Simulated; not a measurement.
# C$_{3}$H$_{6}$O$_{2}$Si: geometry relaxation (part 1 of 2)

C$_{3}$H$_{6}$O$_{2}$Si, computed with RKS BLYP-D4/def2-SVP.

It belongs to a series of runs on one base structure; here: end point B relaxed. Figures and captions count atoms from 1; the log counts them from 0 in places.

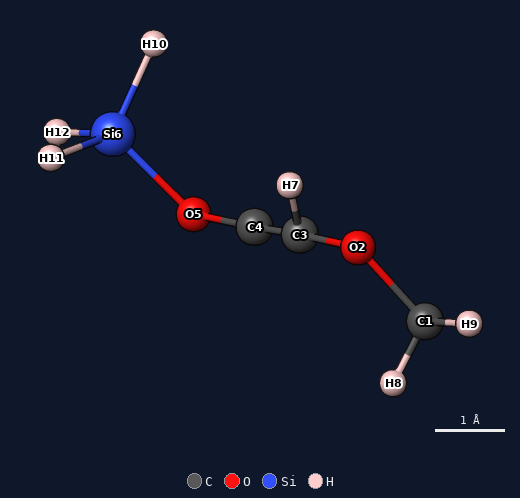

Figure 1. The input geometry (ball-and-stick view, seen at a tilt; atoms are numbered from 1 in the order of the input).

**The input**
```yaml
crystal:
  periodic: [false, false, false]
  atoms:
    - { symbol: C, position_ang: [2.7739, 0.2271, 0.9436] }
    - { symbol: O, position_ang: [1.413, 0.7095, 1.2676] }
    - { symbol: C, position_ang: [0.4907, 0.2204, 0.3983] }
    - { symbol: C, position_ang: [-0.2178, -0.2098, -0.3579] }
    - { symbol: O, position_ang: [-1.173, -0.7261, -1.2329] }
    - { symbol: Si, position_ang: [-2.7643, -0.2852, -0.9676] }
    - { symbol: H, position_ang: [0.06878, 0.9272, 1.1128] }
    - { symbol: H, position_ang: [2.8356, -0.803, 0.98] }
    - { symbol: H, position_ang: [3.4299, 0.7147, 1.6985] }
    - { symbol: H, position_ang: [-2.9276, 1.1741, -1.031] }
    - { symbol: H, position_ang: [-3.2286, -0.7718, 0.3886] }
    - { symbol: H, position_ang: [-3.5924, -0.9281, -1.9901] }
basis:
  gaussian: { orbitals: def2-SVP }
hamiltonian:
  xc: blyp
  dispersion: d4
relax:
  f_tol: 0.02
  max_steps: 50
```

Hardware: 2 threads of AMD EPYC (Zen 5), 16 GiB of memory available, shared host.

Launched with:
```bash
dft run input.yaml --threads 2 --pin off --max-ram 3072MiB --backend cpu --events-out ev --progress --plain --runs-dir out
```

**Log**
```
The last accepted step is kept in [file] (removed where the run ends without a failure and the disk answers)
Engine: dft, x86_64-unknown-linux-gnu
Functional definition: BLYP
  parameter beta = 0.0042
  parameter a = 0.04918
  parameter b = 0.132
  parameter c = 0.2533
  parameter d = 0.349
  exchange = b88_x(beta = beta)
  correlation = lyp_c(a = a, b = b, c = c, d = d)
1304 factors; their error is unknown
mean field evaluation 1: about -15147.8673 eV, gradient 6.6e1 eV
mean field evaluation 2: about -15109.7563 eV, gradient 1.2e2 eV
mean field evaluation 4: about -15146.1057 eV, gradient 5.6e1 eV
mean field evaluation 8: about -15154.7917 eV, gradient 3.5e1 eV
mean field evaluation 16: about -15159.9239 eV, gradient 9.8e-4 eV
mean field -15159.92387516 eV, -557.1169266468 hartree, gradient 1.1e-5 eV, S^2 0.000000; 1 other end points of the search recorded, 0 dependent functions left out
the calculation of the forces begins
reference -15159.92425535 eV, -557.1169406185 hartree; 27, 27 occupied and 91, 91 virtual orbitals, 1304 factors
relax step   1: F+E_penalty+E_count = -15160.42953980 eV  Δ(F+E_penalty+E_count) = +0.000e0 eV  max|allowed force component| = 1.429e1 eV/Å  Δτ_max = 0.0000 Å  (99 SCF iters, accepted)
these checks for a lower state are left out or cut short: starts, cluster_reference, orbital_swaps, neighbouring_geometries, increment
1304 factors; their error is unknown
mean field evaluation 32: about -15162.5175 eV, gradient 9.0e-5 eV
mean field -15162.51753280 eV, -557.2122418071 hartree, gradient 1.6e-5 eV, S^2 0.000000; 1 other end points of the search recorded, 0 dependent functions left out
[... from here on the field's lines of each further geometry are left out, up to the last ...]
relax step   2: F+E_penalty+E_count = -15163.01347630 eV  Δ(F+E_penalty+E_count) = -2.584e0 eV  max|allowed force component| = 3.744e0 eV/Å  Δτ_max = 0.1940 Å  (84 SCF iters, accepted)
relax step   3: F+E_penalty+E_count = -15163.90621384 eV  Δ(F+E_penalty+E_count) = -8.927e-1 eV  max|allowed force component| = 3.145e0 eV/Å  Δτ_max = 0.1947 Å  (83 SCF iters, accepted)
relax step   4: F+E_penalty+E_count = -15164.57615687 eV  Δ(F+E_penalty+E_count) = -6.699e-1 eV  max|allowed force component| = 3.375e0 eV/Å  Δτ_max = 0.1947 Å  (82 SCF iters, accepted)
relax step   5: F+E_penalty+E_count = -15165.08886593 eV  Δ(F+E_penalty+E_count) = -5.127e-1 eV  max|allowed force component| = 3.060e0 eV/Å  Δτ_max = 0.1935 Å  (81 SCF iters, accepted)
relax step   6: F+E_penalty+E_count = -15165.77428306 eV  Δ(F+E_penalty+E_count) = -6.854e-1 eV  max|allowed force component| = 1.929e0 eV/Å  Δτ_max = 0.2000 Å  (84 SCF iters, accepted)
relax step   7: F+E_penalty+E_count = -15166.30648932 eV  Δ(F+E_penalty+E_count) = -5.322e-1 eV  max|allowed force component| = 1.627e0 eV/Å  Δτ_max = 0.1971 Å  (71 SCF iters, accepted)
relax step   8: F+E_penalty+E_count = -15166.50963109 eV  Δ(F+E_penalty+E_count) = -2.031e-1 eV  max|allowed force component| = 1.306e0 eV/Å  Δτ_max = 0.1960 Å  (39 SCF iters, accepted)
relax step   9: F+E_penalty+E_count = -15166.60006983 eV  Δ(F+E_penalty+E_count) = -9.044e-2 eV  max|allowed force component| = 1.003e0 eV/Å  Δτ_max = 0.1439 Å  (34 SCF iters, accepted)
relax step  10: F+E_penalty+E_count = -15166.65886482 eV  Δ(F+E_penalty+E_count) = -5.879e-2 eV  max|allowed force component| = 4.576e-1 eV/Å  Δτ_max = 0.2000 Å  (33 SCF iters, accepted)
relax step  11: F+E_penalty+E_count = -15166.72784356 eV  Δ(F+E_penalty+E_count) = -6.898e-2 eV  max|allowed force component| = 9.586e-1 eV/Å  Δτ_max = 0.1922 Å  (34 SCF iters, accepted)
relax step  12: F+E_penalty+E_count = -15166.84316175 eV  Δ(F+E_penalty+E_count) = -1.153e-1 eV  max|allowed force component| = 1.249e0 eV/Å  Δτ_max = 0.1928 Å  (34 SCF iters, accepted)
relax step  13: F+E_penalty+E_count = -15167.09969064 eV  Δ(F+E_penalty+E_count) = -2.565e-1 eV  max|allowed force component| = 1.254e0 eV/Å  Δτ_max = 0.1950 Å  (40 SCF iters, accepted)
relax step  14: F+E_penalty+E_count = -15167.44797458 eV  Δ(F+E_penalty+E_count) = -3.483e-1 eV  max|allowed force component| = 2.548e0 eV/Å  Δτ_max = 0.1910 Å  (39 SCF iters, accepted)
relax step  15: F+E_penalty+E_count = -15167.98228857 eV  Δ(F+E_penalty+E_count) = -5.343e-1 eV  max|allowed force component| = 2.860e0 eV/Å  Δτ_max = 0.1978 Å  (39 SCF iters, accepted)
relax step  16: F+E_penalty+E_count = -15168.56877186 eV  Δ(F+E_penalty+E_count) = -5.865e-1 eV  max|allowed force component| = 8.427e-1 eV/Å  Δτ_max = 0.1933 Å  (38 SCF iters, accepted)
relax step  17: F+E_penalty+E_count = -15168.81798692 eV  Δ(F+E_penalty+E_count) = -2.492e-1 eV  max|allowed force component| = 7.487e-1 eV/Å  Δτ_max = 0.1968 Å  (31 SCF iters, accepted)
relax step  18: F+E_penalty+E_count = -15168.93399416 eV  Δ(F+E_penalty+E_count) = -1.160e-1 eV  max|allowed force component| = 3.874e-1 eV/Å  Δτ_max = 0.1945 Å  (31 SCF iters, accepted)
relax step  19: F+E_penalty+E_count = -15168.95998088 eV  Δ(F+E_penalty+E_count) = -2.599e-2 eV  max|allowed force component| = 4.496e-1 eV/Å  Δτ_max = 0.1112 Å  (32 SCF iters, accepted)
relax step  20: F+E_penalty+E_count = -15168.97229228 eV  Δ(F+E_penalty+E_count) = -1.231e-2 eV  max|allowed force component| = 2.014e-1 eV/Å  Δτ_max = 0.0766 Å  (31 SCF iters, accepted)
relax step  21: F+E_penalty+E_count = -15168.98010499 eV  Δ(F+E_penalty+E_count) = -7.813e-3 eV  max|allowed force component| = 1.437e-1 eV/Å  Δτ_max = 0.0539 Å  (32 SCF iters, accepted)
relax step  22: F+E_penalty+E_count = -15168.98635593 eV  Δ(F+E_penalty+E_count) = -6.251e-3 eV  max|allowed force component| = 2.046e-1 eV/Å  Δτ_max = 0.1516 Å  (31 SCF iters, accepted)
relax step  23: F+E_penalty+E_count = -15168.99143755 eV  Δ(F+E_penalty+E_count) = -5.082e-3 eV  max|allowed force component| = 1.405e-1 eV/Å  Δτ_max = 0.1014 Å  (32 SCF iters, accepted)
relax step  24: F+E_penalty+E_count = -15168.99086343 eV  Δ(F+E_penalty+E_count) = +5.741e-4 eV  max|allowed force component| = 1.796e-1 eV/Å  Δτ_max = 0.1582 Å  (31 SCF iters, rejected (line search))
relax step  25: F+E_penalty+E_count = -15168.98107961 eV  Δ(F+E_penalty+E_count) = +1.036e-2 eV  max|allowed force component| = 7.430e-1 eV/Å  Δτ_max = 0.0791 Å  (33 SCF iters, rejected (line search))
relax step  26: F+E_penalty+E_count = -15168.99372352 eV  Δ(F+E_penalty+E_count) = -2.286e-3 eV  max|allowed force component| = 2.000e-2 eV/Å  Δτ_max = 0.0379 Å  (34 SCF iters, accepted)
relax step  27: F+E_penalty+E_count = -15168.99541037 eV  Δ(F+E_penalty+E_count) = -1.687e-3 eV  max|allowed force component| = 6.635e-2 eV/Å  Δτ_max = 0.0976 Å  (33 SCF iters, accepted)
relax step  28: F+E_penalty+E_count = -15168.99629809 eV  Δ(F+E_penalty+E_count) = -8.877e-4 eV  max|allowed force component| = 5.398e-2 eV/Å  Δτ_max = 0.0436 Å  (33 SCF iters, accepted)
relax step  29: F+E_penalty+E_count = -15168.99722046 eV  Δ(F+E_penalty+E_count) = -9.224e-4 eV  max|allowed force component| = 6.018e-2 eV/Å  Δτ_max = 0.0845 Å  (33 SCF iters, accepted)
relax step  30: F+E_penalty+E_count = -15168.99772114 eV  Δ(F+E_penalty+E_count) = -5.007e-4 eV  max|allowed force component| = 6.395e-2 eV/Å  Δτ_max = 0.0542 Å  (34 SCF iters, accepted)
relax step  31: F+E_penalty+E_count = -15168.99804409 eV  Δ(F+E_penalty+E_count) = -3.229e-4 eV  max|allowed force component| = 7.395e-2 eV/Å  Δτ_max = 0.0135 Å  (34 SCF iters, accepted)
the calculation of the forces begins
reference -15168.43583626 eV, -557.4297354475 hartree; 27, 27 occupied and 91, 91 virtual orbitals, 1304 factors
relax step  32: F+E_penalty+E_count = -15168.99839857 eV  Δ(F+E_penalty+E_count) = -3.545e-4 eV  max|allowed force component| = 1.171e-2 eV/Å  Δτ_max = 0.0108 Å  (36 SCF iters, accepted)
1304 factors; their error is unknown
mean field evaluation 320: about -15168.4355 eV, gradient 1.1e-3 eV
```

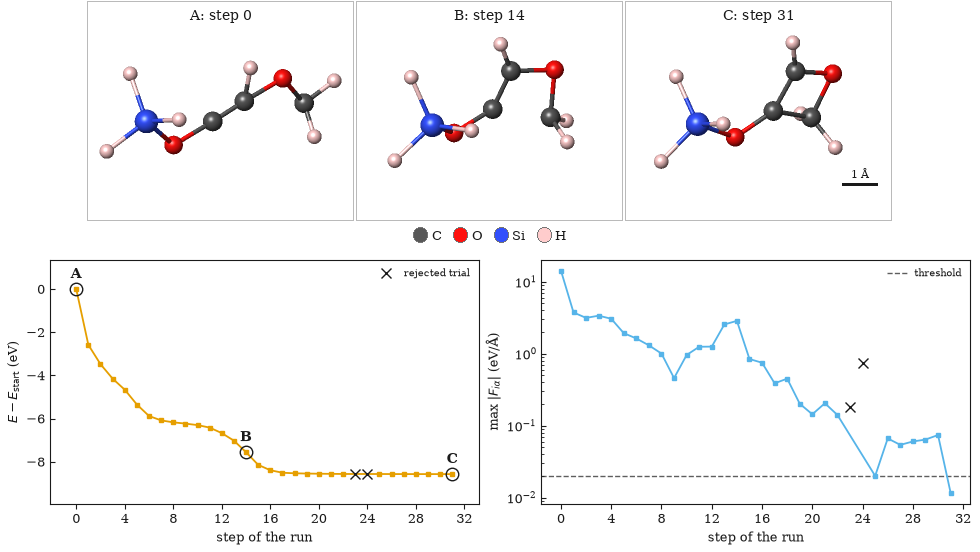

Figure 2. Frames of the relaxation (ball-and-stick view, seen at a tilt) above the curves, on which the letters mark them (the first geometry is step 0 here and step 1 in the log).

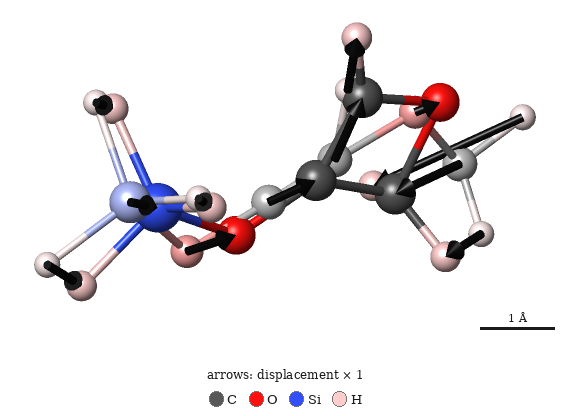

Figure 3. Start (faint) and end (solid) with the displacements as black arrows, at true length (ball-and-stick view, seen at a tilt). The two geometries are laid on each other by the best rigid fit. Over 31 geometry steps the energy falls by 8.569 eV. The largest force component goes from 14 to 0.012 eV/Å. The line search rejected the trial steps at points 23, 24 (counted from 0) and went back. H9 moves most after the best rigid fit: 2.25 Å. Largest moves by element: H 2.25 Å, C 1.19 Å, O 0.81 Å, Si 0.58 Å. Distances before and after: C1–C4 3.292 → 1.517 Å, C3–C4 1.122 → 1.359 Å, C1–H8 1.033 → 1.109 Å, O2–C3 1.359 → 1.418 Å. New bonds form: C1–C4 (3.29 → 1.52 Å). Among the angles that change: O2–C3–C4 176.4° → 96.6°, O2–C3–H7 67.0° → 121.6°, C3–C4–O5 175.9° → 140.5°. (Atoms are counted from 1 in the order of the input.)

```
mean field -15168.43548348 eV, -557.4297224832 hartree, gradient 2.0e-5 eV, S^2 0.000000; 1 other end points of the search recorded, 0 dependent functions left out
the calculation of the forces begins
reference -15168.43583626 eV, -557.4297354475 hartree; 27, 27 occupied and 91, 91 virtual orbitals, 1304 factors
Total energy: -15168.99875135 eV, -557.4504221955 hartree
Atom 0 at     1.742154    -0.131842     0.519293 Å, force    -0.000388    -0.003440    -0.002750 eV/Å
Atom 1 at     1.531335     0.963987     1.499201 Å, force     0.001090    -0.000346    -0.000262 eV/Å
Atom 2 at     0.169482     0.973555     1.103223 Å, force    -0.004329     0.000163    -0.000809 eV/Å
Atom 3 at     0.266452    -0.022718     0.183891 Å, force     0.003508    -0.003296    -0.001422 eV/Å
Atom 4 at    -0.500644    -0.710437    -0.698527 Å, force    -0.011709     0.009227     0.006273 eV/Å
Atom 5 at    -2.173985    -0.449498    -0.882442 Å, force     0.007187    -0.001677    -0.000641 eV/Å
Atom 6 at    -0.554167     1.667403     1.548217 Å, force     0.001717    -0.000487     0.001164 eV/Å
Atom 7 at     2.077611    -1.058726     1.027414 Å, force     0.001281     0.002971    -0.000482 eV/Å
Atom 8 at     2.463330     0.172267    -0.266269 Å, force     0.001011     0.000186     0.001866 eV/Å
Atom 9 at    -2.428853     0.970330    -1.295542 Å, force     0.001949     0.000597    -0.000668 eV/Å
Atom 10 at    -2.878362    -0.720616     0.414305 Å, force    -0.000010    -0.000171     0.000659 eV/Å
Atom 11 at    -2.606173    -1.404705    -1.942864 Å, force    -0.001306    -0.003727    -0.002927 eV/Å
Dipole moment:    -0.253125    -0.111124    -0.171412 e Å
```

**Trajectory as extended XYZ (Å, eV, eV/Å), 32 frames, from step=1 to step=32**
```
12
Properties=species:S:1:pos:R:3:forces:R:3 step=1 energy=-15160.42954
C     2.7739    0.2271    0.9436    1.3278   2.5203   0.4411
O     1.4130    0.7095    1.2676    2.7189  -0.1232  -2.5501
C     0.4907    0.2204    0.3983    9.8634   6.3398  11.6284
C    -0.2178   -0.2098   -0.3579  -11.4915  -8.4134 -14.2906
O    -1.1730   -0.7261   -1.2329    3.4857   1.0222   1.7098
Si   -2.7643   -0.2852   -0.9676   -1.6367  -0.0391   0.9387
H     0.0688    0.9272    1.1128   -4.8232   1.7764   2.5453
H     2.8356   -0.8030    0.9800    0.2541  -3.0635   0.2789
H     3.4299    0.7147    1.6985    0.1044  -0.3361   0.0006
H    -2.9276    1.1741   -1.0310    0.0891   0.5068  -0.0455
H    -3.2286   -0.7718    0.3886    0.1924   0.0898  -0.1671
H    -3.5924   -0.9281   -1.9901   -0.0846  -0.2799  -0.4896
12
Properties=species:S:1:pos:R:3:forces:R:3 step=2 energy=-15163.01348
C     2.8547    0.2076    0.9510   -0.7417   0.9538   0.7101
O     1.4938    0.8436    1.1573    3.7439  -0.8419  -2.5105
C     0.5020    0.3283    0.3851   -1.2002   1.9872   3.3590
C    -0.2748   -0.2027   -0.4423   -0.2457  -1.7119  -2.5670
O    -1.1952   -0.7314   -1.2623    1.7512   0.5346   0.7079
Si   -2.8085   -0.3079   -0.9654   -1.1325   0.1316   0.3789
H    -0.0427    0.8889    1.2669   -2.2050  -0.3379   0.3032
H     2.8327   -0.8767    1.0627   -0.1057  -0.6358  -0.0722
H     3.5079    0.6720    1.7171    0.0613  -0.0826  -0.0243
H    -2.9390    1.1741   -1.0259    0.0355   0.1236  -0.0303
H    -3.2201   -0.7883    0.3982    0.0765   0.0007  -0.0937
H    -3.6026   -0.9586   -2.0325   -0.0375  -0.1212  -0.1610
12
Properties=species:S:1:pos:R:3:forces:R:3 step=3 energy=-15163.90621
C     2.8874    0.1896    0.9572   -1.7233   0.5893   0.4721
O     1.5893    0.9396    1.0175    2.8616  -1.3569  -1.6874
C     0.4767    0.3955    0.4138   -2.7233   1.0946   3.1447
C    -0.2779   -0.1998   -0.4449    2.0544  -0.1301  -0.6372
O    -1.1690   -0.7215   -1.2503    0.1337   0.0726   0.1075
Si   -2.8182   -0.3152   -0.9624   -0.5691   0.1147   0.0024
H    -0.1621    0.8296    1.3561   -0.0212  -0.5672  -1.0280
H     2.7905   -0.9165    1.0750   -0.1135   0.3186  -0.2914
H     3.5371    0.6433    1.7294    0.0287  -0.0119  -0.0628
H    -2.9369    1.1766   -1.0289    0.0166  -0.0509  -0.0149
H    -3.2134   -0.7967    0.3974    0.0203  -0.0364   0.0031
H    -3.5953   -0.9755   -2.0500    0.0353  -0.0363  -0.0080
12
Properties=species:S:1:pos:R:3:forces:R:3 step=4 energy=-15164.57616
C     2.8695    0.1700    0.9347   -2.2041   0.1774   0.4923
O     1.6987    1.0186    0.9199    1.0856  -1.8405  -0.8786
C     0.4188    0.4595    0.5739   -3.2367   0.4822   1.5660
C    -0.2410   -0.1859   -0.3817    3.3751   1.1339   0.8211
O    -1.0953   -0.6973   -1.2023   -1.1090  -0.2812  -0.1366
Si   -2.8023   -0.3338   -0.9684    0.0448   0.0602  -0.2236
H    -0.3293    0.8884    1.4365    1.7409  -0.5888  -1.3881
H     2.6826   -0.9544    0.9343    0.1730   1.1262  -0.2430
H     3.5623    0.5537    1.7090    0.1094  -0.1121  -0.1791
H    -2.9186    1.1612   -1.0667   -0.0315  -0.1452  -0.0006
H    -3.1947   -0.8008    0.3921   -0.0462  -0.0517   0.0650
H    -3.5424   -1.0301   -2.0714    0.0987   0.0395   0.1052
12
Properties=species:S:1:pos:R:3:forces:R:3 step=5 energy=-15165.08887
C     2.7712    0.1182    0.9802   -1.8473   0.2724   0.1416
O     1.7402    1.0623    0.8873    0.7780  -1.7557   0.1650
C     0.3505    0.5851    0.6558   -2.5380  -0.4001  -0.2717
C    -0.1615   -0.0265   -0.4375    3.0598   0.6870   1.1532
O    -1.0279   -0.6932   -1.1514   -1.2961   0.3103   0.3530
Si   -2.7704   -0.3750   -0.9547    0.4860   0.0012  -0.2349
H    -0.3786    0.9770    1.4902    1.7132  -0.3240  -1.0663
H     2.5412   -0.9949    0.8086    0.2089   1.4720   0.0495
H     3.6064    0.4188    1.6710   -0.5009  -0.1264  -0.5109
H    -2.9187    1.1142   -1.0813   -0.0599  -0.1276   0.0135
H    -3.1728   -0.8341    0.4066   -0.0942  -0.0400   0.0581
H    -3.4715   -1.1030   -2.0648    0.0905   0.0307   0.1498
12
Properties=species:S:1:pos:R:3:forces:R:3 step=6 energy=-15165.77428
C     2.5864    0.1273    0.9523   -0.0878  -0.4835   0.2670
O     1.6248    1.0389    0.8675    0.8090  -0.3675   1.4125
C     0.3002    0.5596    0.6376   -1.1438   0.6909   0.6038
C     0.0247   -0.0434   -0.5087    1.6700  -0.3549  -0.5882
O    -0.9557   -0.6721   -1.0805   -1.9291  -0.2415  -0.3027
Si   -2.6704   -0.3401   -0.8856    0.6481  -0.2342  -0.2341
H    -0.4030    0.9627    1.4387    0.8289  -0.2364  -0.7561
H     2.4056   -0.9649    0.7427   -0.2336   0.8821   0.0036
H     3.4606    0.3643    1.6130   -0.2860   0.2797  -0.6817
H    -2.8436    1.1380   -1.0370   -0.0827  -0.0011   0.0568
H    -3.0893   -0.8226    0.4615   -0.1705   0.0327   0.1231
H    -3.3320   -1.0987   -1.9917   -0.0226   0.0335   0.0960
12
Properties=species:S:1:pos:R:3:forces:R:3 step=7 energy=-15166.30649
C     2.4862    0.1080    1.0103    1.6274  -0.5777   0.3372
O     1.5728    1.0097    1.0554   -0.8032  -0.1558   0.2612
C     0.2709    0.5810    0.5956    0.0863   0.4278   0.4289
C     0.1863   -0.0785   -0.5834    0.3091  -0.4486  -0.1824
O    -0.9303   -0.6707   -1.0636   -0.3119   0.3868  -0.0207
Si   -2.6117   -0.3334   -0.8543    0.5895  -0.2163  -0.0487
H    -0.4439    0.9634    1.3422   -0.2213   0.1221  -0.2619
H     2.2766   -0.9358    0.6957   -0.1593   0.3691   0.1007
H     3.4923    0.3692    1.4753   -0.9068   0.0028  -0.7349
H    -2.8271    1.1382   -1.0064   -0.0526   0.0593   0.0249
H    -3.0834   -0.8015    0.4880   -0.0907   0.0305   0.0763
H    -3.2805   -1.1006   -1.9449   -0.0665   0.0000   0.0194
12
Properties=species:S:1:pos:R:3:forces:R:3 step=8 energy=-15166.50963
C     2.4353    0.0696    1.0338    1.3059   0.4938   0.3047
O     1.4745    0.9268    1.2033   -0.1717  -0.3249  -0.3026
C     0.2260    0.5631    0.6103    0.6946   0.3053   0.8409
C     0.3048   -0.1456   -0.5653   -0.7963  -0.1005   0.0619
O    -0.8739   -0.6276   -1.0784    0.5142   0.1321  -0.2132
Si   -2.5303   -0.3233   -0.8321   -0.1162  -0.0578   0.0443
H    -0.5624    1.0364    1.2234   -0.1799  -0.0417  -0.3907
H     2.2263   -0.9476    0.6953   -0.1325  -0.2221   0.0089
H     3.4967    0.4180    1.2871   -1.2792  -0.2170  -0.3520
H    -2.8008    1.1438   -0.9659    0.0280   0.0564  -0.0046
H    -3.0492   -0.7839    0.5034    0.1161  -0.0026   0.0382
H    -3.2387   -1.0806   -1.9048    0.0169  -0.0210  -0.0358
12
Properties=species:S:1:pos:R:3:forces:R:3 step=9 energy=-15166.60007
C     2.4368    0.0492    1.0335    1.0034   0.0950  -0.0832
O     1.4753    0.8918    1.2473   -0.4983   0.2209  -0.1509
C     0.2245    0.5419    0.6940   -0.3535   0.3869   0.5937
C     0.2747   -0.1713   -0.4817   -0.2243  -0.1180  -0.3803
O    -0.8600   -0.6040   -1.1070    0.6373   0.1827   0.2442
Si   -2.5218   -0.3273   -0.8558   -0.2206   0.0408   0.1703
H    -0.5927    1.1182    1.2016    0.3732  -0.2870  -0.3231
H     2.2048   -0.9773    0.7326    0.0305  -0.1751   0.0550
H     3.4829    0.4582    1.1496   -0.8398  -0.3297  -0.0610
H    -2.7921    1.1452   -0.9614   -0.0121  -0.0049  -0.0288
H    -2.9957   -0.7986    0.4944    0.0721  -0.0166  -0.0392
H    -3.2285   -1.0770   -1.9372    0.0322   0.0049   0.0033
```

The BLYP-D4/def2-SVP relaxation behind this (12 atoms in its input) took 36 s of wall time on 2 threads of AMD EPYC 9R45 (Zen 5). The machine was shared with other jobs. The program was a development build.
